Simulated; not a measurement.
## Molecular dynamics of Si2NH9O (part 1 of 5)

Si2NH9O, computed with RHF/6-31G*.

It belongs to a series of runs on one base structure; here: dynamics from the highest image of the converged band. Figures and captions count atoms from 1; the log counts them from 0 in places.

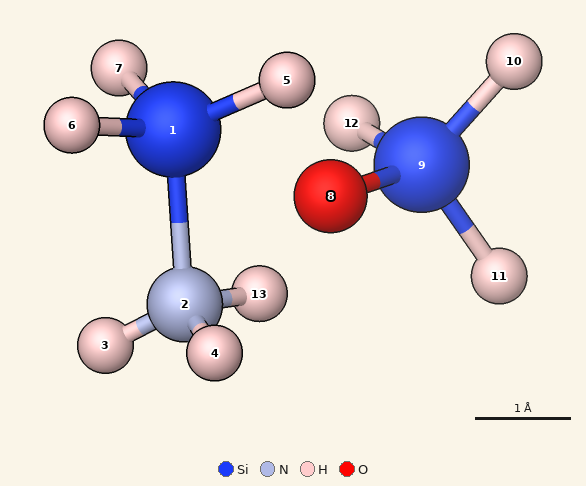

Figure 1. The input geometry (ball-and-stick view, seen at a tilt; atoms are numbered from 1 in the order of the input).

**Input file**
```yaml
crystal:
  periodic: [false, false, false]
  atoms:
    - { symbol: Si, position_ang: [0.002177, 0.24221, 0.100414] }
    - { symbol: "N", position_ang: [0.071262, 0.072615, 1.952233] }
    - { symbol: H, position_ang: [-0.790478, 0.280141, 2.426462] }
    - { symbol: H, position_ang: [0.812905, 0.588276, 2.393618] }
    - { symbol: H, position_ang: [1.322483, 0.063523, -0.489662] }
    - { symbol: H, position_ang: [-0.296651, 1.695763, -0.011675] }
    - { symbol: H, position_ang: [-1.167287, -0.440336, -0.439489] }
    - { symbol: O, position_ang: [0.486885, -2.004258, 0.906541] }
    - { symbol: Si, position_ang: [0.563412, -3.579927, 0.660938] }
    - { symbol: H, position_ang: [1.467001, -3.952505, -0.461678] }
    - { symbol: H, position_ang: [1.06608, -4.324803, 1.850485] }
    - { symbol: H, position_ang: [-0.756347, -4.193652, 0.337882] }
    - { symbol: H, position_ang: [0.281359, -1.007647, 1.890727] }
basis:
  gaussian: { orbitals: "6-31G*" }
hamiltonian:
  xc: hf
md:
  timestep: 0.5
  n_steps: 200
  ensemble: nve
  temperature: 300.0
  initial_velocities: maxwell_boltzmann
  seed: 3199
```

Machine: 1 thread of Arm Neoverse V1, 24 GiB of memory available, shared host.

Command:
```bash
dft run input.yaml --threads 1 --pin off --max-ram 2048MiB --backend cpu --events-out ev --progress --plain --runs-dir out
```

**The program's output**
```
Engine: dft, aarch64-unknown-linux-gnu
Functional definition: HF
  exchange = exact_x
  correlation = 0
948 factors; integrals over basis functions are off by at most 6.6e-4 eV
mean field evaluation 1: about -19380.5510 eV, gradient 4.3e1 eV
mean field evaluation 2: about -19380.6424 eV, gradient 4.3e1 eV
mean field evaluation 4: about -19384.6427 eV, gradient 4.0e0 eV
mean field evaluation 8: about -19384.6958 eV, gradient 2.4e-4 eV
mean field -19384.69575680 eV, -712.3744296438 hartree, gradient 1.2e-5 eV, S^2 0.000000; 0 other end points of the search recorded, 0 dependent functions left out
the calculation of the forces begins
reference -19384.69575680 eV, -712.3744296438 hartree; 26, 26 occupied and 60, 60 virtual orbitals, 948 factors
md step     0: t =     0.00 fs  T =   300.0 K  F+E_penalty+E_count = -19384.69575680 eV  E_kin = 0.426558 eV  conserved = -19384.26919881 eV  (32 SCF iters)
these checks for a lower state are left out or cut short: starts, cluster_reference, orbital_swaps, neighbouring_geometries, increment
948 factors; integrals over basis functions are off by at most 6.6e-4 eV
mean field evaluation 16: about -19384.6873 eV, gradient 1.6e-3 eV
mean field -19384.68731272 eV, -712.3741193296 hartree, gradient 1.7e-5 eV, S^2 0.000000; 0 other end points of the search recorded, 0 dependent functions left out
the calculation of the forces begins
reference -19384.68731272 eV, -712.3741193296 hartree; 26, 26 occupied and 60, 60 virtual orbitals, 948 factors
md step     1: t =     0.50 fs  T =   294.2 K  F+E_penalty+E_count = -19384.68731272 eV  E_kin = 0.418263 eV  conserved = -19384.26905002 eV  (33 SCF iters)
[... from here on the SCF iterations and repeated set-up lines of each step are left out, up to the last step ...]
md step     2: t =     1.00 fs  T =   278.3 K  F+E_penalty+E_count = -19384.66428313 eV  E_kin = 0.395719 eV  conserved = -19384.26856400 eV  (33 SCF iters)
md step     3: t =     1.50 fs  T =   257.7 K  F+E_penalty+E_count = -19384.63430277 eV  E_kin = 0.366343 eV  conserved = -19384.26795953 eV  (32 SCF iters)
md step     4: t =     2.00 fs  T =   238.5 K  F+E_penalty+E_count = -19384.60669379 eV  E_kin = 0.339133 eV  conserved = -19384.26756107 eV  (33 SCF iters)
md step     5: t =     2.50 fs  T =   225.1 K  F+E_penalty+E_count = -19384.58758646 eV  E_kin = 0.320019 eV  conserved = -19384.26756744 eV  (33 SCF iters)
md step     6: t =     3.00 fs  T =   217.4 K  F+E_penalty+E_count = -19384.57695922 eV  E_kin = 0.309063 eV  conserved = -19384.26789582 eV  (33 SCF iters)
md step     7: t =     3.50 fs  T =   212.1 K  F+E_penalty+E_count = -19384.56982973 eV  E_kin = 0.301560 eV  conserved = -19384.26826937 eV  (33 SCF iters)
md step     8: t =     4.00 fs  T =   205.3 K  F+E_penalty+E_count = -19384.56036283 eV  E_kin = 0.291918 eV  conserved = -19384.26844468 eV  (33 SCF iters)
md step     9: t =     4.50 fs  T =   195.0 K  F+E_penalty+E_count = -19384.54561955 eV  E_kin = 0.277271 eV  conserved = -19384.26834852 eV  (33 SCF iters)
md step    10: t =     5.00 fs  T =   182.0 K  F+E_penalty+E_count = -19384.52683056 eV  E_kin = 0.258773 eV  conserved = -19384.26805782 eV  (33 SCF iters)
md step    11: t =     5.50 fs  T =   169.2 K  F+E_penalty+E_count = -19384.50834282 eV  E_kin = 0.240632 eV  conserved = -19384.26771092 eV  (33 SCF iters)
md step    12: t =     6.00 fs  T =   160.4 K  F+E_penalty+E_count = -19384.49549890 eV  E_kin = 0.228060 eV  conserved = -19384.26743871 eV  (33 SCF iters)
md step    13: t =     6.50 fs  T =   158.4 K  F+E_penalty+E_count = -19384.49254746 eV  E_kin = 0.225217 eV  conserved = -19384.26733058 eV  (33 SCF iters)
md step    14: t =     7.00 fs  T =   164.4 K  F+E_penalty+E_count = -19384.50120049 eV  E_kin = 0.233785 eV  conserved = -19384.26741579 eV  (32 SCF iters)
md step    15: t =     7.50 fs  T =   177.6 K  F+E_penalty+E_count = -19384.52016847 eV  E_kin = 0.252514 eV  conserved = -19384.26765440 eV  (32 SCF iters)
md step    16: t =     8.00 fs  T =   195.4 K  F+E_penalty+E_count = -19384.54583449 eV  E_kin = 0.277894 eV  conserved = -19384.26794045 eV  (33 SCF iters)
md step    17: t =     8.50 fs  T =   215.1 K  F+E_penalty+E_count = -19384.57399297 eV  E_kin = 0.305862 eV  conserved = -19384.26813108 eV  (31 SCF iters)
md step    18: t =     9.00 fs  T =   234.9 K  F+E_penalty+E_count = -19384.60215463 eV  E_kin = 0.334038 eV  conserved = -19384.26811656 eV  (32 SCF iters)
md step    19: t =     9.50 fs  T =   255.6 K  F+E_penalty+E_count = -19384.63129288 eV  E_kin = 0.363359 eV  conserved = -19384.26793430 eV  (32 SCF iters)
md step    20: t =    10.00 fs  T =   279.5 K  F+E_penalty+E_count = -19384.66529907 eV  E_kin = 0.397421 eV  conserved = -19384.26787765 eV  (31 SCF iters)
md step    21: t =    10.50 fs  T =   308.2 K  F+E_penalty+E_count = -19384.70670621 eV  E_kin = 0.438273 eV  conserved = -19384.26843346 eV  (31 SCF iters)
md step    22: t =    11.00 fs  T =   337.6 K  F+E_penalty+E_count = -19384.74991729 eV  E_kin = 0.480054 eV  conserved = -19384.26986292 eV  (31 SCF iters)
md step    23: t =    11.50 fs  T =   356.4 K  F+E_penalty+E_count = -19384.77827504 eV  E_kin = 0.506770 eV  conserved = -19384.27150533 eV  (31 SCF iters)
md step    24: t =    12.00 fs  T =   353.7 K  F+E_penalty+E_count = -19384.77451884 eV  E_kin = 0.502953 eV  conserved = -19384.27156605 eV  (31 SCF iters)
md step    25: t =    12.50 fs  T =   335.4 K  F+E_penalty+E_count = -19384.74564206 eV  E_kin = 0.476868 eV  conserved = -19384.26877455 eV  (31 SCF iters)
md step    26: t =    13.00 fs  T =   331.6 K  F+E_penalty+E_count = -19384.73685329 eV  E_kin = 0.471481 eV  conserved = -19384.26537219 eV  (30 SCF iters)
md step    27: t =    13.50 fs  T =   373.6 K  F+E_penalty+E_count = -19384.79704437 eV  E_kin = 0.531265 eV  conserved = -19384.26577943 eV  (31 SCF iters)
md step    28: t =    14.00 fs  T =   456.8 K  F+E_penalty+E_count = -19384.91945970 eV  E_kin = 0.649444 eV  conserved = -19384.27001580 eV  (31 SCF iters)
md step    29: t =    14.50 fs  T =   540.4 K  F+E_penalty+E_count = -19385.04200240 eV  E_kin = 0.768365 eV  conserved = -19384.27363696 eV  (31 SCF iters)
md step    30: t =    15.00 fs  T =   586.3 K  F+E_penalty+E_count = -19385.10786135 eV  E_kin = 0.833670 eV  conserved = -19384.27419141 eV  (31 SCF iters)
md step    31: t =    15.50 fs  T =   584.2 K  F+E_penalty+E_count = -19385.10330813 eV  E_kin = 0.830685 eV  conserved = -19384.27262320 eV  (31 SCF iters)
md step    32: t =    16.00 fs  T =   546.7 K  F+E_penalty+E_count = -19385.04796466 eV  E_kin = 0.777393 eV  conserved = -19384.27057127 eV  (31 SCF iters)
md step    33: t =    16.50 fs  T =   494.1 K  F+E_penalty+E_count = -19384.97146400 eV  E_kin = 0.702572 eV  conserved = -19384.26889216 eV  (32 SCF iters)
md step    34: t =    17.00 fs  T =   444.4 K  F+E_penalty+E_count = -19384.89958346 eV  E_kin = 0.631841 eV  conserved = -19384.26774247 eV  (32 SCF iters)
md step    35: t =    17.50 fs  T =   410.5 K  F+E_penalty+E_count = -19384.85073012 eV  E_kin = 0.583723 eV  conserved = -19384.26700688 eV  (32 SCF iters)
md step    36: t =    18.00 fs  T =   401.1 K  F+E_penalty+E_count = -19384.83695374 eV  E_kin = 0.570344 eV  conserved = -19384.26661024 eV  (33 SCF iters)
md step    37: t =    18.50 fs  T =   420.5 K  F+E_penalty+E_count = -19384.86466302 eV  E_kin = 0.597951 eV  conserved = -19384.26671207 eV  (33 SCF iters)
md step    38: t =    19.00 fs  T =   467.2 K  F+E_penalty+E_count = -19384.93205745 eV  E_kin = 0.664292 eV  conserved = -19384.26776520 eV  (33 SCF iters)
md step    39: t =    19.50 fs  T =   529.2 K  F+E_penalty+E_count = -19385.02267541 eV  E_kin = 0.752402 eV  conserved = -19384.27027344 eV  (31 SCF iters)
md step    40: t =    20.00 fs  T =   580.4 K  F+E_penalty+E_count = -19385.09930096 eV  E_kin = 0.825274 eV  conserved = -19384.27402721 eV  (33 SCF iters)
md step    41: t =    20.50 fs  T =   585.9 K  F+E_penalty+E_count = -19385.11000643 eV  E_kin = 0.833070 eV  conserved = -19384.27693671 eV  (31 SCF iters)
md step    42: t =    21.00 fs  T =   525.3 K  F+E_penalty+E_count = -19385.02189882 eV  E_kin = 0.746847 eV  conserved = -19384.27505145 eV  (31 SCF iters)
md step    43: t =    21.50 fs  T =   427.8 K  F+E_penalty+E_count = -19384.87567640 eV  E_kin = 0.608302 eV  conserved = -19384.26737391 eV  (30 SCF iters)
md step    44: t =    22.00 fs  T =   370.3 K  F+E_penalty+E_count = -19384.78853379 eV  E_kin = 0.526565 eV  conserved = -19384.26196851 eV  (30 SCF iters)
md step    45: t =    22.50 fs  T =   401.7 K  F+E_penalty+E_count = -19384.83749750 eV  E_kin = 0.571181 eV  conserved = -19384.26631648 eV  (30 SCF iters)
md step    46: t =    23.00 fs  T =   483.3 K  F+E_penalty+E_count = -19384.96115332 eV  E_kin = 0.687212 eV  conserved = -19384.27394083 eV  (31 SCF iters)
md step    47: t =    23.50 fs  T =   539.8 K  F+E_penalty+E_count = -19385.04391787 eV  E_kin = 0.767526 eV  conserved = -19384.27639234 eV  (31 SCF iters)
md step    48: t =    24.00 fs  T =   536.7 K  F+E_penalty+E_count = -19385.03714345 eV  E_kin = 0.763154 eV  conserved = -19384.27398920 eV  (31 SCF iters)
md step    49: t =    24.50 fs  T =   489.5 K  F+E_penalty+E_count = -19384.96636281 eV  E_kin = 0.695986 eV  conserved = -19384.27037634 eV  (32 SCF iters)
md step    50: t =    25.00 fs  T =   431.9 K  F+E_penalty+E_count = -19384.88179828 eV  E_kin = 0.614157 eV  conserved = -19384.26764131 eV  (31 SCF iters)
md step    51: t =    25.50 fs  T =   392.8 K  F+E_penalty+E_count = -19384.82464053 eV  E_kin = 0.558436 eV  conserved = -19384.26620451 eV  (33 SCF iters)
md step    52: t =    26.00 fs  T =   388.1 K  F+E_penalty+E_count = -19384.81772258 eV  E_kin = 0.551891 eV  conserved = -19384.26583138 eV  (32 SCF iters)
md step    53: t =    26.50 fs  T =   422.8 K  F+E_penalty+E_count = -19384.86744693 eV  E_kin = 0.601200 eV  conserved = -19384.26624688 eV  (33 SCF iters)
md step    54: t =    27.00 fs  T =   492.3 K  F+E_penalty+E_count = -19384.96737828 eV  E_kin = 0.699992 eV  conserved = -19384.26738645 eV  (33 SCF iters)
md step    55: t =    27.50 fs  T =   583.6 K  F+E_penalty+E_count = -19385.09929639 eV  E_kin = 0.829858 eV  conserved = -19384.26943861 eV  (33 SCF iters)
md step    56: t =    28.00 fs  T =   674.3 K  F+E_penalty+E_count = -19385.23124248 eV  E_kin = 0.958696 eV  conserved = -19384.27254617 eV  (31 SCF iters)
md step    57: t =    28.50 fs  T =   732.7 K  F+E_penalty+E_count = -19385.31764875 eV  E_kin = 1.041754 eV  conserved = -19384.27589474 eV  (31 SCF iters)
md step    58: t =    29.00 fs  T =   730.3 K  F+E_penalty+E_count = -19385.31496816 eV  E_kin = 1.038321 eV  conserved = -19384.27664676 eV  (31 SCF iters)
md step    59: t =    29.50 fs  T =   670.2 K  F+E_penalty+E_count = -19385.22447176 eV  E_kin = 0.952873 eV  conserved = -19384.27159833 eV  (32 SCF iters)
md step    60: t =    30.00 fs  T =   609.6 K  F+E_penalty+E_count = -19385.13064337 eV  E_kin = 0.866715 eV  conserved = -19384.26392790 eV  (32 SCF iters)
md step    61: t =    30.50 fs  T =   620.5 K  F+E_penalty+E_count = -19385.14568335 eV  E_kin = 0.882214 eV  conserved = -19384.26346968 eV  (32 SCF iters)
md step    62: t =    31.00 fs  T =   706.7 K  F+E_penalty+E_count = -19385.27580526 eV  E_kin = 1.004858 eV  conserved = -19384.27094687 eV  (32 SCF iters)
md step    63: t =    31.50 fs  T =   798.5 K  F+E_penalty+E_count = -19385.41196348 eV  E_kin = 1.135371 eV  conserved = -19384.27659276 eV  (31 SCF iters)
md step    64: t =    32.00 fs  T =   833.7 K  F+E_penalty+E_count = -19385.46164288 eV  E_kin = 1.185395 eV  conserved = -19384.27624764 eV  (32 SCF iters)
md step    65: t =    32.50 fs  T =   804.9 K  F+E_penalty+E_count = -19385.41722225 eV  E_kin = 1.144406 eV  conserved = -19384.27281660 eV  (32 SCF iters)
md step    66: t =    33.00 fs  T =   740.8 K  F+E_penalty+E_count = -19385.32272317 eV  E_kin = 1.053281 eV  conserved = -19384.26944217 eV  (32 SCF iters)
md step    67: t =    33.50 fs  T =   675.1 K  F+E_penalty+E_count = -19385.22716197 eV  E_kin = 0.959864 eV  conserved = -19384.26729813 eV  (32 SCF iters)
md step    68: t =    34.00 fs  T =   631.1 K  F+E_penalty+E_count = -19385.16365732 eV  E_kin = 0.897272 eV  conserved = -19384.26638581 eV  (33 SCF iters)
md step    69: t =    34.50 fs  T =   619.4 K  F+E_penalty+E_count = -19385.14703397 eV  E_kin = 0.880633 eV  conserved = -19384.26640088 eV  (33 SCF iters)
md step    70: t =    35.00 fs  T =   640.2 K  F+E_penalty+E_count = -19385.17740159 eV  E_kin = 0.910277 eV  conserved = -19384.26712463 eV  (33 SCF iters)
md step    71: t =    35.50 fs  T =   685.5 K  F+E_penalty+E_count = -19385.24328488 eV  E_kin = 0.974744 eV  conserved = -19384.26854130 eV  (33 SCF iters)
md step    72: t =    36.00 fs  T =   739.5 K  F+E_penalty+E_count = -19385.32225354 eV  E_kin = 1.051464 eV  conserved = -19384.27078954 eV  (32 SCF iters)
md step    73: t =    36.50 fs  T =   778.0 K  F+E_penalty+E_count = -19385.38004582 eV  E_kin = 1.106262 eV  conserved = -19384.27378339 eV  (31 SCF iters)
md step    74: t =    37.00 fs  T =   772.3 K  F+E_penalty+E_count = -19385.37440523 eV  E_kin = 1.098134 eV  conserved = -19384.27627101 eV  (31 SCF iters)
md step    75: t =    37.50 fs  T =   704.5 K  F+E_penalty+E_count = -19385.27686164 eV  E_kin = 1.001706 eV  conserved = -19384.27515568 eV  (32 SCF iters)
md step    76: t =    38.00 fs  T =   596.8 K  F+E_penalty+E_count = -19385.11707810 eV  E_kin = 0.848615 eV  conserved = -19384.26846263 eV  (31 SCF iters)
md step    77: t =    38.50 fs  T =   519.8 K  F+E_penalty+E_count = -19385.00107121 eV  E_kin = 0.739128 eV  conserved = -19384.26194281 eV  (31 SCF iters)
md step    78: t =    39.00 fs  T =   533.4 K  F+E_penalty+E_count = -19385.02281598 eV  E_kin = 0.758420 eV  conserved = -19384.26439630 eV  (32 SCF iters)
md step    79: t =    39.50 fs  T =   615.3 K  F+E_penalty+E_count = -19385.14725588 eV  E_kin = 0.874844 eV  conserved = -19384.27241189 eV  (32 SCF iters)
md step    80: t =    40.00 fs  T =   688.2 K  F+E_penalty+E_count = -19385.25501654 eV  E_kin = 0.978505 eV  conserved = -19384.27651135 eV  (31 SCF iters)
md step    81: t =    40.50 fs  T =   702.7 K  F+E_penalty+E_count = -19385.27413570 eV  E_kin = 0.999097 eV  conserved = -19384.27503915 eV  (32 SCF iters)
md step    82: t =    41.00 fs  T =   663.5 K  F+E_penalty+E_count = -19385.21486240 eV  E_kin = 0.943405 eV  conserved = -19384.27145697 eV  (32 SCF iters)
md step    83: t =    41.50 fs  T =   602.7 K  F+E_penalty+E_count = -19385.12538546 eV  E_kin = 0.857013 eV  conserved = -19384.26837284 eV  (32 SCF iters)
md step    84: t =    42.00 fs  T =   552.0 K  F+E_penalty+E_count = -19385.05141631 eV  E_kin = 0.784865 eV  conserved = -19384.26655088 eV  (32 SCF iters)
md step    85: t =    42.50 fs  T =   531.4 K  F+E_penalty+E_count = -19385.02144811 eV  E_kin = 0.755572 eV  conserved = -19384.26587659 eV  (33 SCF iters)
md step    86: t =    43.00 fs  T =   548.8 K  F+E_penalty+E_count = -19385.04647240 eV  E_kin = 0.780381 eV  conserved = -19384.26609095 eV  (33 SCF iters)
md step    87: t =    43.50 fs  T =   602.1 K  F+E_penalty+E_count = -19385.12315596 eV  E_kin = 0.856082 eV  conserved = -19384.26707371 eV  (32 SCF iters)
md step    88: t =    44.00 fs  T =   680.0 K  F+E_penalty+E_count = -19385.23570389 eV  E_kin = 0.966825 eV  conserved = -19384.26887900 eV  (33 SCF iters)
md step    89: t =    44.50 fs  T =   762.5 K  F+E_penalty+E_count = -19385.35573214 eV  E_kin = 1.084159 eV  conserved = -19384.27157329 eV  (33 SCF iters)
md step    90: t =    45.00 fs  T =   821.6 K  F+E_penalty+E_count = -19385.44291030 eV  E_kin = 1.168209 eV  conserved = -19384.27470176 eV  (31 SCF iters)
md step    91: t =    45.50 fs  T =   828.7 K  F+E_penalty+E_count = -19385.45465899 eV  E_kin = 1.178325 eV  conserved = -19384.27633400 eV  (32 SCF iters)
md step    92: t =    46.00 fs  T =   776.4 K  F+E_penalty+E_count = -19385.37711546 eV  E_kin = 1.103898 eV  conserved = -19384.27321755 eV  (32 SCF iters)
md step    93: t =    46.50 fs  T =   705.3 K  F+E_penalty+E_count = -19385.26838976 eV  E_kin = 1.002848 eV  conserved = -19384.26554204 eV  (32 SCF iters)
md step    94: t =    47.00 fs  T =   691.1 K  F+E_penalty+E_count = -19385.24433945 eV  E_kin = 0.982600 eV  conserved = -19384.26173965 eV  (33 SCF iters)
md step    95: t =    47.50 fs  T =   767.2 K  F+E_penalty+E_count = -19385.35844607 eV  E_kin = 1.090864 eV  conserved = -19384.26758161 eV  (31 SCF iters)
md step    96: t =    48.00 fs  T =   880.2 K  F+E_penalty+E_count = -19385.52694628 eV  E_kin = 1.251519 eV  conserved = -19384.27542725 eV  (31 SCF iters)
md step    97: t =    48.50 fs  T =   951.0 K  F+E_penalty+E_count = -19385.62972929 eV  E_kin = 1.352173 eV  conserved = -19384.27755612 eV  (32 SCF iters)
md step    98: t =    49.00 fs  T =   948.1 K  F+E_penalty+E_count = -19385.62298809 eV  E_kin = 1.348088 eV  conserved = -19384.27490053 eV  (32 SCF iters)
md step    99: t =    49.50 fs  T =   890.3 K  F+E_penalty+E_count = -19385.53699811 eV  E_kin = 1.265885 eV  conserved = -19384.27111310 eV  (32 SCF iters)
md step   100: t =    50.00 fs  T =   813.9 K  F+E_penalty+E_count = -19385.42546454 eV  E_kin = 1.157262 eV  conserved = -19384.26820249 eV  (32 SCF iters)
md step   101: t =    50.50 fs  T =   749.8 K  F+E_penalty+E_count = -19385.33275425 eV  E_kin = 1.066167 eV  conserved = -19384.26658688 eV  (33 SCF iters)
md step   102: t =    51.00 fs  T =   716.4 K  F+E_penalty+E_count = -19385.28463721 eV  E_kin = 1.018560 eV  conserved = -19384.26607746 eV  (32 SCF iters)
md step   103: t =    51.50 fs  T =   719.6 K  F+E_penalty+E_count = -19385.28956017 eV  E_kin = 1.023104 eV  conserved = -19384.26645611 eV  (33 SCF iters)
md step   104: t =    52.00 fs  T =   755.2 K  F+E_penalty+E_count = -19385.34146715 eV  E_kin = 1.073797 eV  conserved = -19384.26767037 eV  (33 SCF iters)
md step   105: t =    52.50 fs  T =   809.5 K  F+E_penalty+E_count = -19385.42084650 eV  E_kin = 1.151045 eV  conserved = -19384.26980140 eV  (33 SCF iters)
md step   106: t =    53.00 fs  T =   859.2 K  F+E_penalty+E_count = -19385.49450621 eV  E_kin = 1.221720 eV  conserved = -19384.27278626 eV  (32 SCF iters)
md step   107: t =    53.50 fs  T =   874.1 K  F+E_penalty+E_count = -19385.51859405 eV  E_kin = 1.242854 eV  conserved = -19384.27573979 eV  (32 SCF iters)
md step   108: t =    54.00 fs  T =   829.0 K  F+E_penalty+E_count = -19385.45489993 eV  E_kin = 1.178771 eV  conserved = -19384.27612908 eV  (31 SCF iters)
md step   109: t =    54.50 fs  T =   730.2 K  F+E_penalty+E_count = -19385.30933954 eV  E_kin = 1.038273 eV  conserved = -19384.27106650 eV  (32 SCF iters)
md step   110: t =    55.00 fs  T =   635.5 K  F+E_penalty+E_count = -19385.16685550 eV  E_kin = 0.903595 eV  conserved = -19384.26326021 eV  (31 SCF iters)
md step   111: t =    55.50 fs  T =   619.0 K  F+E_penalty+E_count = -19385.14237369 eV  E_kin = 0.880148 eV  conserved = -19384.26222531 eV  (33 SCF iters)
```

The run behind this (13 atoms in its input) took 6.1 min of wall time on one thread of Arm Neoverse V1. The machine was shared, so the time is rough. The program was a development build.
